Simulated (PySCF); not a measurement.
# C3H6 (propene) at 5 levels

Aim: a comparison of 5 runs (HF/STO-3G, BHLYP/cc-pVDZ, M06-2X/cc-pVDZ, wB97X/cc-pVDZ, SCS-MP2/cc-pVDZ) of C3H6 (propene). The job is set up through a Python script.

The calculation is run with PySCF 2.14.0.

1 further run of the same task is left out (set aside as unsound or not needed). Runs told in other sessions of the task aren't counted.

## Step 1: The molecule

C3H6: 9 atoms, total charge 0, spin state singlet. As SMILES, `C=CC`. The shape is that of a PBE0-D4/def2-TZVP optimisation.

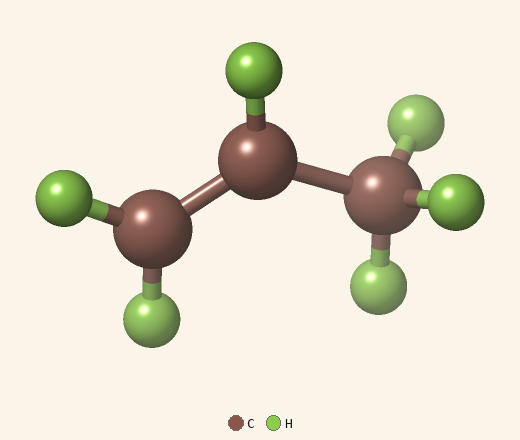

The structure, seen from a chosen angle (carbon brown, hydrogen green).

## Step 2: A single-point energy at HF/STO-3G (run 1)

run.py

```python
from pyscf import gto, scf

molecule = gto.M(
    atom=[
    ('C', (-1.129400, 0.554100, -0.580200)),
    ('C', (0.157600, 0.266300, -0.447400)),
    ('C', (0.744900, -0.543600, 0.656400)),
    ('H', (-1.864800, 0.202700, 0.137400)),
    ('H', (-1.495500, 1.149800, -1.408200)),
    ('H', (0.857000, 0.641500, -1.192300)),
    ('H', (1.261600, -1.425300, 0.264300)),
    ('H', (1.490400, 0.033400, 1.212800)),
    ('H', (-0.021900, -0.879100, 1.357300)),
],
    max_memory=1860,
    basis='sto-3g',
    charge=0,
    spin=0,
    verbose=3,
)

mf = scf.RHF(molecule)
mf.conv_tol = 1e-10
mf.kernel()
if not mf.converged:
    mf = mf.newton().run(mf.mo_coeff, mf.mo_occ)

etot = mf.e_tot
print('Final energy', etot)
```

On the command line:

```sh
OMP_NUM_THREADS=1 python run.py
```

Output:

```text
converged SCF energy = -115.658968681508
Final energy -115.65896868150794
```

Wall time 0.4 s (1 thread of Intel Xeon 6975P-C (Granite Rapids), shared host); peak memory 0.1 GiB.

## Step 3: A single-point energy at BHLYP/cc-pVDZ (run 2)

calc.py

```python
from pyscf import gto, dft

molecule = gto.Mole()
molecule.atom = '''
C     -1.129400     0.554100    -0.580200
C      0.157600     0.266300    -0.447400
C      0.744900    -0.543600     0.656400
H     -1.864800     0.202700     0.137400
H     -1.495500     1.149800    -1.408200
H      0.857000     0.641500    -1.192300
H      1.261600    -1.425300     0.264300
H      1.490400     0.033400     1.212800
H     -0.021900    -0.879100     1.357300
'''
molecule.max_memory = 1860
molecule.verbose = 4
molecule.basis = 'cc-pvdz'
molecule.charge = 0
molecule.spin = 0
molecule.build()

mf = dft.RKS(molecule, xc='bhandhlyp')
mf.conv_tol = 1e-10
mf.grids.level = 5
mf.kernel()
if not mf.converged:
    mf = mf.newton().run(mf.mo_coeff, mf.mo_occ)

etot = mf.e_tot
print(f'total energy: {etot:.8f} hartree')
```

On the command line:

```sh
OMP_NUM_THREADS=1 python calc.py
```

Output:

```text
PySCF version 2.14.0

[... 75 lines left out ...]
converged SCF energy = -117.829568351682
total energy: -117.82956835 hartree
```

Run time: 7.2 s. Hardware: 1 thread of Intel Xeon 6975P-C (Granite Rapids), shared host; peak memory 0.36 GiB.

Runs 3 to 4 aren't shown in full; the table further down has their settings and results.

## Step 4: A single-point energy at SCS-MP2/cc-pVDZ (run 5)

job.py

```python
from pyscf import gto, mp

mol = gto.M(
    atom=[
    ('C', (-1.129400, 0.554100, -0.580200)),
    ('C', (0.157600, 0.266300, -0.447400)),
    ('C', (0.744900, -0.543600, 0.656400)),
    ('H', (-1.864800, 0.202700, 0.137400)),
    ('H', (-1.495500, 1.149800, -1.408200)),
    ('H', (0.857000, 0.641500, -1.192300)),
    ('H', (1.261600, -1.425300, 0.264300)),
    ('H', (1.490400, 0.033400, 1.212800)),
    ('H', (-0.021900, -0.879100, 1.357300)),
],
    max_memory=1860,
    verbose=3,
    basis='cc-pvdz',
    spin=0,
)

mf = mol.RHF()
mf.conv_tol = 1e-10
mf.kernel()
if not mf.converged:
    mf = mf.newton().run(mf.mo_coeff, mf.mo_occ)

pt = mp.MP2(mf, frozen=3).run()
e_final = mf.e_tot + 1.2 * pt.e_corr_os + pt.e_corr_ss / 3
print(f'total energy: {e_final:.8f} hartree')
```

On the command line:

```sh
OMP_NUM_THREADS=1 python job.py
```

Output:

```text
converged SCF energy = -117.082346908146
E(RMP2) = -117.499288988771  E_corr = -0.41694208062428
E(SCS-RMP2) = -117.501266128624  E_corr = -0.418919220477311
total energy: -117.50126613 hartree
```

Wall time 0.82 s (1 thread of Intel Xeon 6975P-C (Granite Rapids), shared host); peak memory 0.16 GiB.

## Step 5: All runs side by side

```tsv
run	level	integration grid	frozen core orbitals	energy (Eh)	dipole moment (D) of the reference	HOMO energy (eV)	LUMO energy (eV)	wall time
1	HF/STO-3G	–	–	-115.658969	0.26	-8.40	8.81	0.4 s
2	BHLYP/cc-pVDZ	5	–	-117.829568	0.39	-8.22	2.01	7.2 s
3	M06-2X/cc-pVDZ	5	–	-117.843359	0.39	-8.45	1.75	11 s
4	wB97X/cc-pVDZ	5	–	-117.873638	0.41	-9.64	3.08	9.6 s
5	SCS-MP2/cc-pVDZ	–	3	-117.501266	0.38	-9.73	4.91	0.82 s
```

## Step 6: Outcome

| quantity | value |
| --- | --- |
| run 5: total energy | -117.50127 Eh |
| run 5: dipole moment (Hartree–Fock density) | 0.38 D |
| run 5: HOMO energy (Hartree–Fock orbitals) | -9.73 eV |
| run 5: LUMO energy (Hartree–Fock orbitals) | 4.91 eV |
| run 5: HOMO–LUMO gap (Hartree–Fock orbitals) | 14.64 eV |
| run 5: correlation energy (3 core orbitals frozen) | -418.9 mEh |

What this shows: Over runs 1, 2, 3, 4 the dipole moment (its size) runs from 0.26 D (HF/STO-3G) to 0.41 D (wB97X/cc-pVDZ). The two ends differ in method and basis. Over runs 1, 2, 3, 4 the HOMO–LUMO gap runs from 10.20 eV (M06-2X/cc-pVDZ) to 17.22 eV (HF/STO-3G). Totals of different functionals can't be ranked against each other. In run 1 the basis is minimal, so the values are rough. All runs together took 29 s, the longest 11 s.
